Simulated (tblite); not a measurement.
**Geometry relaxation of C4H7O**

- system: C4H7O, multiplicity 2, SMILES C=[C]COC
- method: GFN2-xTB geometry optimisation, gas phase (tblite 0.8.0)

It belongs to a series of runs on one base structure; here: X = H replaced by CH2OCH3.

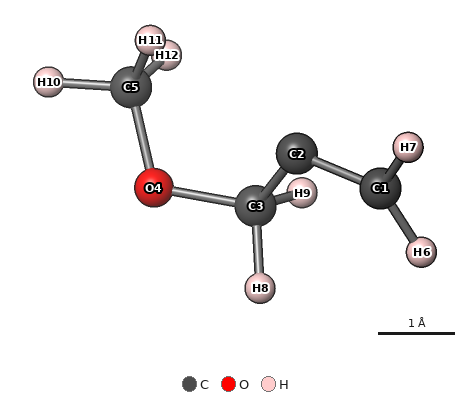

Figure 1. The input geometry (ball-and-stick view, seen at a tilt; atoms are numbered from 1 in the order of the input).

Input
```
{"job": {"kind": "relax", "xc": "GFN2-xTB", "basis": "xTB"}, "charge": 0, "multiplicity": 2}
C      2.168100     0.508400     0.493900
C      0.836000     0.400600     0.466000
C      0.221500    -0.591000    -0.409200
O     -1.069500    -0.955800    -0.032300
C     -1.956000     0.106000     0.029500
H      2.832400    -0.072700    -0.106500
H      2.580000     1.254000     1.162700
H      0.822300    -1.531100    -0.314000
H      0.287700    -0.276600    -1.467800
H     -2.941500    -0.303700     0.345200
H     -1.664600     0.876100     0.757100
H     -2.115200     0.585200    -0.950700
```

The first line tells a small driver script what to run in tblite; the rest is the geometry in Å.

Run on 1 CPU thread, shared host.

Command:
```bash
OMP_NUM_THREADS=1 python <driver script> task.json out
```

What the program printed
```
step      E/eV     max force
  0    -436.51867    3.329
  1    -436.62015    3.089
  2    -436.68939    0.877
  3    -436.71967    0.645
  4    -436.76031    0.436
  5    -436.77273    0.436
  6    -436.79205    0.367
  7    -436.80508    0.384
  8    -436.81605    0.306
  9    -436.82392    0.274
 10    -436.83245    0.386
 11    -436.84305    0.436
 12    -436.85552    0.363
 13    -436.86518    0.245
 14    -436.87155    0.205
 15    -436.87627    0.178
 16    -436.87921    0.157
 17    -436.88106    0.117
 18    -436.88223    0.098
 19    -436.88319    0.113
 20    -436.88418    0.138
 21    -436.88513    0.105
 22    -436.88596    0.103
 23    -436.88669    0.088
 24    -436.88737    0.094
 25    -436.88796    0.090
 26    -436.88842    0.062
 27    -436.88881    0.062
 28    -436.88927    0.082
 29    -436.88991    0.127
 30    -436.89058    0.120
 31    -436.89104    0.062
 32    -436.89131    0.047
 33    -436.89155    0.063
 34    -436.89191    0.079
 35    -436.89241    0.085
 36    -436.89300    0.062
 37    -436.89369    0.074
 38    -436.89461    0.107
 39    -436.89590    0.156
 40    -436.89725    0.154
 41    -436.89816    0.085
 42    -436.89853    0.042
 43    -436.89865    0.028
 44    -436.89871    0.022
 45    -436.89875    0.016
 46    -436.89876    0.013
 47    -436.89877    0.009
```

Trajectory as extended XYZ (Å, eV, eV/Å), 18 of the 48 frames kept, from step=0 to step=47
```
12
Properties=species:S:1:pos:R:3:forces:R:3 step=0 energy=-436.51867
C     2.1681    0.5084    0.4939   -2.3210   1.2890   1.2330
C     0.8360    0.4006    0.4660    3.2910  -0.0910  -0.4940
C     0.2215   -0.5910   -0.4092   -0.3600  -1.0370  -0.0920
O    -1.0695   -0.9558   -0.0323   -0.2470  -0.6010  -0.1300
C    -1.9560    0.1060    0.0295   -1.3170   0.2530  -0.0010
H     2.8324   -0.0727   -0.1065    0.2910  -0.2420  -0.1620
H     2.5800    1.2540    1.1627    0.3390  -0.1390  -0.2060
H     0.8223   -1.5311   -0.3140   -0.4010   0.3200  -0.0880
H     0.2877   -0.2766   -1.4678   -0.2960   0.1990   0.0480
H    -2.9415   -0.3037    0.3452    0.6040   0.1240  -0.1140
H    -1.6646    0.8761    0.7571    0.2240  -0.0760  -0.0610
H    -2.1152    0.5852   -0.9507    0.1910   0.0000   0.0670
12
Properties=species:S:1:pos:R:3:forces:R:3 step=3 energy=-436.71967
C     2.1640    0.5400    0.5191   -0.2150   0.1280   0.0590
C     0.8770    0.3826    0.4395    0.6070  -0.1180  -0.1830
C     0.2109   -0.6147   -0.4110   -0.2190  -0.1420  -0.0870
O    -1.0865   -0.9707   -0.0354   -0.2280  -0.0420  -0.0450
C    -1.9823    0.1130    0.0281    0.0220  -0.0420  -0.0370
H     2.8327   -0.0679   -0.0983    0.0960   0.1680   0.2180
H     2.6008    1.2619    1.1660    0.3810   0.3090   0.1880
H     0.8090   -1.5288   -0.3181   -0.1680  -0.2550  -0.1060
H     0.2736   -0.2701   -1.4633   -0.3060   0.0390   0.0600
H    -2.9320   -0.3036    0.3449   -0.1280  -0.0370   0.0570
H    -1.6570    0.8712    0.7530    0.1090  -0.0710  -0.0550
H    -2.1090    0.5865   -0.9506    0.0490   0.0620  -0.0700
12
Properties=species:S:1:pos:R:3:forces:R:3 step=6 energy=-436.79205
C     2.1845    0.5761    0.5400    0.2530  -0.0090   0.0010
C     0.9170    0.3538    0.4075   -0.2910   0.0020   0.1730
C     0.1917   -0.6388   -0.4177    0.1810   0.0560   0.0420
O    -1.1160   -0.9827   -0.0407    0.1690   0.0170   0.0800
C    -1.9938    0.1105    0.0219   -0.0170   0.0010   0.0080
H     2.8604   -0.0389   -0.0606    0.3160   0.1310   0.1330
H     2.6553    1.3042    1.1867   -0.2220  -0.0780  -0.1620
H     0.7713   -1.5703   -0.3414   -0.1900  -0.1220  -0.1820
H     0.2173   -0.2643   -1.4574   -0.1480  -0.0640  -0.0590
H    -2.9470   -0.3035    0.3509    0.0020   0.1360  -0.0590
H    -1.6382    0.8582    0.7433   -0.0060  -0.0300  -0.0170
H    -2.1013    0.5948   -0.9587   -0.0470  -0.0390   0.0420
12
Properties=species:S:1:pos:R:3:forces:R:3 step=8 energy=-436.81605
C     2.1930    0.5867    0.5461    0.2610  -0.1380  -0.0820
C     0.9269    0.3470    0.4133   -0.1270  -0.1930  -0.0560
C     0.1962   -0.6436   -0.4186   -0.0070   0.0100   0.0090
O    -1.1137   -0.9846   -0.0368   -0.0060   0.0050   0.1630
C    -1.9963    0.1068    0.0194    0.0480   0.0580   0.0310
H     2.9041   -0.0168   -0.0344    0.0940   0.1390   0.1300
H     2.6630    1.3206    1.1854   -0.2940  -0.0190  -0.0820
H     0.7390   -1.6037   -0.3677   -0.0620   0.1320  -0.1360
H     0.1781   -0.2677   -1.4604    0.0670  -0.0180   0.0380
H    -2.9571   -0.2923    0.3496    0.0990   0.0890  -0.0710
H    -1.6298    0.8508    0.7384   -0.0500   0.0210   0.0060
H    -2.1021    0.5961   -0.9603   -0.0230  -0.0880   0.0500
12
Properties=species:S:1:pos:R:3:forces:R:3 step=11 energy=-436.84305
C     2.2082    0.5751    0.5413   -0.3160  -0.0310   0.0170
C     0.9400    0.3175    0.4142    0.3780  -0.1310  -0.1740
C     0.1937   -0.6475   -0.4196   -0.1950  -0.1130  -0.0570
O    -1.1099   -0.9835   -0.0089   -0.1040   0.0060   0.0570
C    -1.9897    0.1094    0.0228    0.0100   0.0300   0.0520
H     2.9683    0.0160    0.0011    0.1010  -0.1070  -0.0860
H     2.6231    1.3362    1.1749   -0.1290   0.1600   0.1360
H     0.7049   -1.6191   -0.4124    0.1540  -0.0010  -0.0240
H     0.1528   -0.2721   -1.4593    0.0620   0.1030   0.0270
H    -2.9560   -0.2702    0.3400   -0.0570  -0.0660   0.0730
H    -1.6293    0.8526    0.7378   -0.0080   0.1710   0.0630
H    -2.1049    0.5849   -0.9579    0.1040  -0.0210  -0.0830
12
Properties=species:S:1:pos:R:3:forces:R:3 step=14 energy=-436.87155
C     2.2287    0.5654    0.5414    0.0080   0.0570   0.0080
C     0.9838    0.2489    0.3806   -0.0030   0.0320  -0.0360
C     0.1706   -0.6730   -0.4285    0.1570  -0.0510  -0.0620
O    -1.1227   -0.9837    0.0345    0.0790   0.0520  -0.0680
C    -1.9870    0.1206    0.0345   -0.0600   0.0190   0.0340
H     3.0614    0.0551    0.0483   -0.0680  -0.0340  -0.0030
H     2.5543    1.3773    1.1774   -0.1110  -0.0460   0.0330
H     0.6743   -1.6439   -0.4784    0.0850  -0.1860   0.0120
H     0.1186   -0.2617   -1.4527   -0.0990   0.0610  -0.0250
H    -2.9612   -0.2488    0.3392   -0.0720  -0.0280   0.1350
H    -1.6292    0.8764    0.7415   -0.0580   0.1170  -0.0360
H    -2.0905    0.5668   -0.9639    0.1420   0.0080   0.0090
12
Properties=species:S:1:pos:R:3:forces:R:3 step=17 energy=-436.88106
C     2.2310    0.5664    0.5407    0.0450   0.0090  -0.0070
C     0.9934    0.2356    0.3667   -0.0830   0.0100  -0.0220
C     0.1784   -0.6843   -0.4379    0.0140   0.0020  -0.0240
O    -1.1182   -0.9786    0.0393    0.0450  -0.0120   0.0400
C    -1.9895    0.1252    0.0410    0.0700  -0.0160  -0.0070
H     3.0715    0.0581    0.0560   -0.0600   0.0340   0.0420
H     2.5256    1.3825    1.1843   -0.0150  -0.0340   0.0250
H     0.6790   -1.6639   -0.4906   -0.0580   0.0120  -0.0290
H     0.1055   -0.2532   -1.4539   -0.0210  -0.0520  -0.0350
H    -2.9661   -0.2473    0.3533    0.1100   0.0370   0.0130
H    -1.6372    0.8957    0.7389   -0.0470   0.0040  -0.0390
H    -2.0723    0.5632   -0.9637    0.0010   0.0060   0.0440
12
Properties=species:S:1:pos:R:3:forces:R:3 step=19 energy=-436.88319
C     2.2313    0.5659    0.5395   -0.1090   0.0140   0.0250
C     0.9934    0.2325    0.3630    0.0650   0.0170  -0.0460
C     0.1818   -0.6869   -0.4423   -0.0700  -0.0040  -0.0110
O    -1.1124   -0.9775    0.0451   -0.0070  -0.0170   0.0410
C    -1.9845    0.1252    0.0426    0.0550  -0.0060  -0.0010
H     3.0754    0.0625    0.0624   -0.0200   0.0030   0.0090
H     2.5130    1.3820    1.1870    0.0250   0.0000   0.0440
H     0.6746   -1.6702   -0.4989   -0.0260   0.0320  -0.0250
H     0.0989   -0.2551   -1.4571    0.0030  -0.0510  -0.0360
H    -2.9603   -0.2429    0.3575    0.0620  -0.0120   0.0070
H    -1.6426    0.9019    0.7358    0.0270   0.0210   0.0110
H    -2.0675    0.5618   -0.9608   -0.0050   0.0030  -0.0180
12
Properties=species:S:1:pos:R:3:forces:R:3 step=22 energy=-436.88596
C     2.2273    0.5702    0.5431   -0.0290  -0.0070   0.0170
C     0.9970    0.2256    0.3468   -0.0180   0.0250  -0.0210
C     0.1784   -0.6929   -0.4507    0.0100   0.0070  -0.0150
O    -1.1074   -0.9779    0.0585   -0.0060   0.0380  -0.0050
C    -1.9736    0.1266    0.0455   -0.0370   0.0410   0.0220
H     3.0799    0.0723    0.0765    0.0100  -0.0030  -0.0030
H     2.5001    1.3839    1.1983   -0.0070   0.0000   0.0290
H     0.6630   -1.6780   -0.5163    0.0290  -0.0060  -0.0060
H     0.0853   -0.2643   -1.4659   -0.0150  -0.0370  -0.0270
H    -2.9460   -0.2389    0.3655   -0.0430  -0.0320   0.0080
H    -1.6432    0.9134    0.7324    0.1000   0.0060   0.0250
H    -2.0595    0.5594   -0.9597    0.0060  -0.0330  -0.0240
12
Properties=species:S:1:pos:R:3:forces:R:3 step=25 energy=-436.88796
C     2.2195    0.5734    0.5484    0.0890  -0.0090  -0.0030
C     0.9932    0.2303    0.3335   -0.0560   0.0160   0.0010
C     0.1776   -0.6945   -0.4586    0.0150   0.0050  -0.0110
O    -1.1044   -0.9738    0.0638   -0.0010  -0.0110  -0.0180
C    -1.9699    0.1319    0.0496   -0.0030  -0.0080   0.0060
H     3.0741    0.0750    0.0818    0.0000   0.0150   0.0210
H     2.4952    1.3813    1.2113   -0.0480  -0.0210  -0.0060
H     0.6625   -1.6805   -0.5228    0.0190   0.0140   0.0200
H     0.0774   -0.2771   -1.4774   -0.0160  -0.0090  -0.0250
H    -2.9398   -0.2418    0.3729   -0.0080   0.0500   0.0050
H    -1.6298    0.9205    0.7327    0.0320  -0.0290  -0.0220
H    -2.0544    0.5546   -0.9612   -0.0230  -0.0120   0.0310
12
Properties=species:S:1:pos:R:3:forces:R:3 step=28 energy=-436.88927
C     2.2180    0.5710    0.5500   -0.0820   0.0050  -0.0040
C     0.9892    0.2357    0.3266    0.0710  -0.0070  -0.0330
C     0.1781   -0.6939   -0.4648   -0.0260  -0.0030  -0.0030
O    -1.1017   -0.9728    0.0658   -0.0090  -0.0480  -0.0320
C    -1.9667    0.1336    0.0533    0.0230  -0.0350  -0.0130
H     3.0754    0.0782    0.0876    0.0190  -0.0140   0.0070
H     2.4814    1.3772    1.2180    0.0000   0.0120   0.0150
H     0.6655   -1.6789   -0.5252    0.0170   0.0180   0.0300
H     0.0715   -0.2868   -1.4879   -0.0030   0.0120   0.0100
H    -2.9377   -0.2354    0.3780    0.0050   0.0410   0.0400
H    -1.6164    0.9218    0.7310    0.0030  -0.0110  -0.0160
H    -2.0554    0.5495   -0.9586   -0.0180   0.0280  -0.0010
12
Properties=species:S:1:pos:R:3:forces:R:3 step=30 energy=-436.89058
C     2.2154    0.5708    0.5523   -0.1190   0.0060  -0.0120
C     0.9888    0.2385    0.3129    0.0450  -0.0180  -0.0190
C     0.1762   -0.6950   -0.4729   -0.0090  -0.0120  -0.0050
O    -1.1007   -0.9774    0.0646   -0.0090  -0.0080  -0.0300
C    -1.9614    0.1321    0.0561    0.0010   0.0010  -0.0170
H     3.0792    0.0825    0.0977    0.0200  -0.0150   0.0100
H     2.4657    1.3749    1.2277    0.0220   0.0230   0.0080
H     0.6693   -1.6769   -0.5257    0.0130  -0.0070   0.0060
H     0.0617   -0.2958   -1.4987    0.0150   0.0130   0.0320
H    -2.9345   -0.2226    0.3889    0.0120  -0.0050   0.0550
H    -1.6008    0.9216    0.7261    0.0140  -0.0030   0.0040
H    -2.0577    0.5466   -0.9551   -0.0060   0.0260  -0.0320
12
Properties=species:S:1:pos:R:3:forces:R:3 step=33 energy=-436.89155
C     2.2085    0.5737    0.5539    0.0440   0.0010  -0.0030
C     0.9863    0.2407    0.3016   -0.0540  -0.0060   0.0310
C     0.1749   -0.6972   -0.4788    0.0080  -0.0130   0.0030
O    -1.1019   -0.9812    0.0585   -0.0090   0.0120  -0.0130
C    -1.9585    0.1317    0.0560   -0.0010   0.0200  -0.0040
H     3.0771    0.0832    0.1051   -0.0170   0.0090   0.0280
H     2.4611    1.3740    1.2352   -0.0200   0.0020  -0.0330
H     0.6741   -1.6763   -0.5231   -0.0060  -0.0190  -0.0220
H     0.0573   -0.3011   -1.5042    0.0270   0.0040  -0.0060
H    -2.9300   -0.2159    0.4025    0.0270  -0.0090   0.0200
H    -1.5877    0.9199    0.7225    0.0200  -0.0030  -0.0010
H    -2.0601    0.5479   -0.9551   -0.0190   0.0010  -0.0010
12
Properties=species:S:1:pos:R:3:forces:R:3 step=36 energy=-436.89300
C     2.1978    0.5748    0.5537    0.0460   0.0030   0.0360
C     0.9768    0.2406    0.2960    0.0250  -0.0090   0.0320
C     0.1742   -0.7030   -0.4862    0.0000   0.0120   0.0010
O    -1.1050   -0.9839    0.0465    0.0010  -0.0220  -0.0230
C    -1.9535    0.1358    0.0547    0.0180  -0.0200   0.0310
H     3.0759    0.0857    0.1227   -0.0450  -0.0150  -0.0050
H     2.4456    1.3755    1.2358   -0.0340   0.0340  -0.0210
H     0.6792   -1.6799   -0.5267   -0.0400  -0.0050  -0.0170
H     0.0604   -0.3068   -1.5114    0.0280  -0.0030  -0.0300
H    -2.9165   -0.2077    0.4278    0.0010   0.0050  -0.0280
H    -1.5637    0.9176    0.7177    0.0260   0.0310  -0.0310
H    -2.0701    0.5505   -0.9566   -0.0260  -0.0090   0.0560
12
Properties=species:S:1:pos:R:3:forces:R:3 step=39 energy=-436.89590
C     2.1823    0.5756    0.5605   -0.1510   0.0000   0.0410
C     0.9666    0.2309    0.2854    0.1120  -0.0340  -0.0340
C     0.1727   -0.7149   -0.5048    0.0170   0.0160  -0.0260
O    -1.1098   -0.9933    0.0217    0.0260   0.0150  -0.0110
C    -1.9375    0.1413    0.0603   -0.0010  -0.0240   0.0230
H     3.0769    0.0926    0.1659   -0.0110  -0.0580  -0.0470
H     2.3945    1.3906    1.2347    0.0290   0.0840   0.0340
H     0.6770   -1.6920   -0.5466   -0.0340  -0.0070   0.0060
H     0.0669   -0.3205   -1.5332    0.0230   0.0090   0.0200
H    -2.8875   -0.1838    0.4774   -0.0350  -0.0030  -0.0110
H    -1.5056    0.9214    0.7001    0.0270   0.0020  -0.0410
H    -2.0953    0.5514   -0.9471   -0.0020   0.0000   0.0450
12
Properties=species:S:1:pos:R:3:forces:R:3 step=41 energy=-436.89816
C     2.1668    0.5801    0.5712   -0.0840  -0.0090   0.0120
C     0.9607    0.2213    0.2771    0.0200  -0.0080  -0.0410
C     0.1738   -0.7233   -0.5198    0.0150  -0.0030  -0.0190
O    -1.1130   -1.0001   -0.0021    0.0220   0.0380   0.0340
C    -1.9258    0.1437    0.0657   -0.0130   0.0010  -0.0080
H     3.0668    0.0916    0.1944    0.0090  -0.0280  -0.0190
H     2.3640    1.4091    1.2342    0.0250   0.0390   0.0230
H     0.6712   -1.7033   -0.5598    0.0000  -0.0190   0.0070
H     0.0774   -0.3288   -1.5486    0.0180   0.0240   0.0160
H    -2.8653   -0.1694    0.5149   -0.0150   0.0060   0.0080
H    -1.4594    0.9243    0.6818    0.0070  -0.0450  -0.0140
H    -2.1159    0.5542   -0.9351   -0.0020   0.0050   0.0020
12
Properties=species:S:1:pos:R:3:forces:R:3 step=44 energy=-436.89871
C     2.1611    0.5817    0.5746    0.0220   0.0000   0.0030
C     0.9577    0.2228    0.2733   -0.0040   0.0150  -0.0020
C     0.1750   -0.7242   -0.5230    0.0000  -0.0020   0.0010
O    -1.1125   -0.9997   -0.0057    0.0030  -0.0050   0.0140
C    -1.9252    0.1437    0.0656    0.0000  -0.0030  -0.0020
H     3.0599    0.0881    0.1961   -0.0110  -0.0010   0.0080
H     2.3645    1.4123    1.2360   -0.0080  -0.0060  -0.0110
H     0.6720   -1.7049   -0.5582   -0.0040  -0.0050  -0.0050
H     0.0816   -0.3292   -1.5512    0.0080   0.0090  -0.0060
H    -2.8624   -0.1678    0.5218    0.0020   0.0090  -0.0020
H    -1.4505    0.9208    0.6783   -0.0020  -0.0080   0.0060
H    -2.1201    0.5558   -0.9334   -0.0060  -0.0020  -0.0040
12
Properties=species:S:1:pos:R:3:forces:R:3 step=47 energy=-436.89877
C     2.1611    0.5813    0.5750   -0.0060   0.0010  -0.0030
C     0.9576    0.2232    0.2724    0.0060   0.0030  -0.0040
C     0.1752   -0.7247   -0.5237    0.0000   0.0030   0.0010
O    -1.1120   -1.0000   -0.0049    0.0000   0.0010  -0.0050
C    -1.9247    0.1436    0.0656    0.0000   0.0000   0.0020
H     3.0599    0.0877    0.1980   -0.0010  -0.0060   0.0070
H     2.3620    1.4131    1.2351    0.0020   0.0010  -0.0030
H     0.6713   -1.7059   -0.5596   -0.0010   0.0030  -0.0030
H     0.0827   -0.3285   -1.5520   -0.0020   0.0000   0.0040
H    -2.8616   -0.1661    0.5231   -0.0020   0.0000   0.0000
H    -1.4489    0.9200    0.6780   -0.0010   0.0010   0.0020
H    -2.1215    0.5556   -0.9332    0.0030  -0.0060   0.0000
```

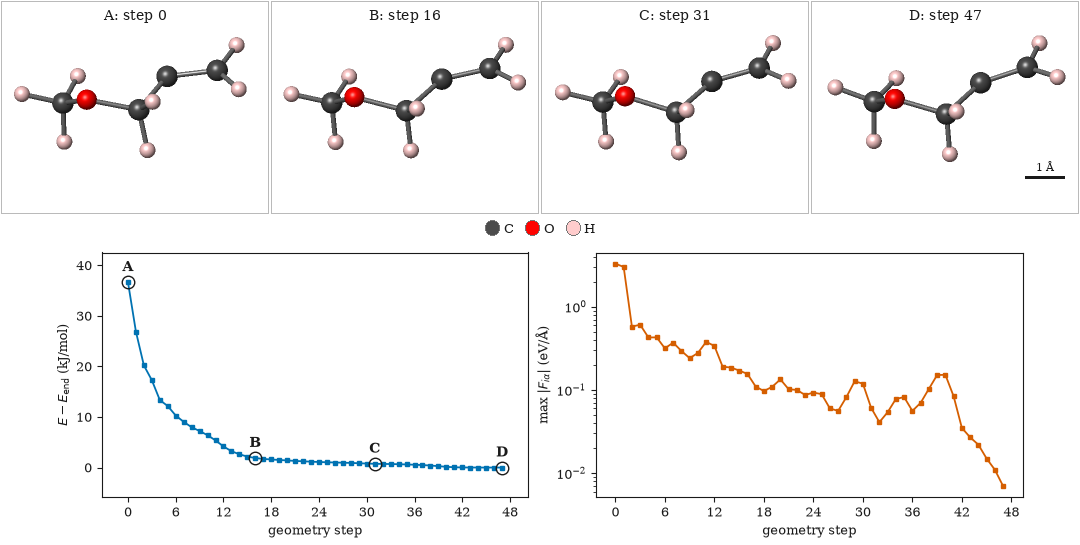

Figure 2. Frames of the relaxation (ball-and-stick view, seen at a tilt) above the curves, on which the letters mark them (steps are counted from 0).

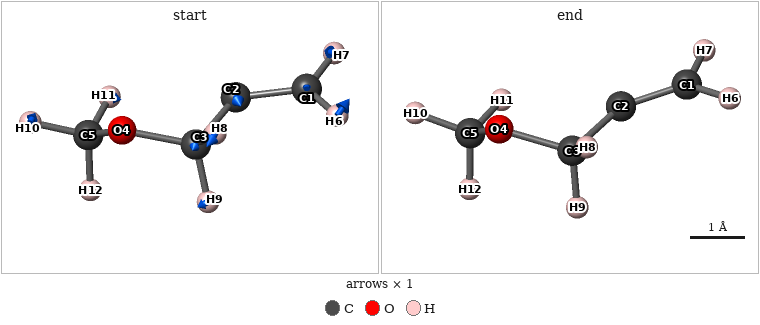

Figure 3. Before (left) and after (right) the relaxation, at one scale (ball-and-stick view, seen at a tilt). The blue arrows give the displacements, at true length. After 47 geometry steps the energy has fallen by 36.7 kJ/mol. Largest force component: 3.3 eV/Å at the start, 0.007 eV/Å at the end. The largest move after the best rigid fit is that of H6, 0.42 Å. Largest moves by element: H 0.42 Å, C 0.29 Å, O 0.07 Å. Among the contacts that change: C1–C2 1.337 → 1.292 Å, C5–H10 1.113 → 1.088 Å, C1–H6 1.067 → 1.093 Å, C3–O4 1.393 → 1.415 Å. Among the angles that change: C1–C2–C3 119.2° → 143.6°, C2–C1–H7 116.6° → 122.0°, H6–C1–H7 119.0° → 113.9°. (Atoms are counted from 1 in the order of the input.)

Summary

```tsv
quantity	value
outcome	converged
total energy	−436.8988 eV
peak memory	0.18 GiB
```

The GFN2-xTB geometry optimisation behind this (12 atoms in its input) needed 0.16 s (wall time) on one thread of Arm Neoverse V1. The machine was shared, so the time is rough.
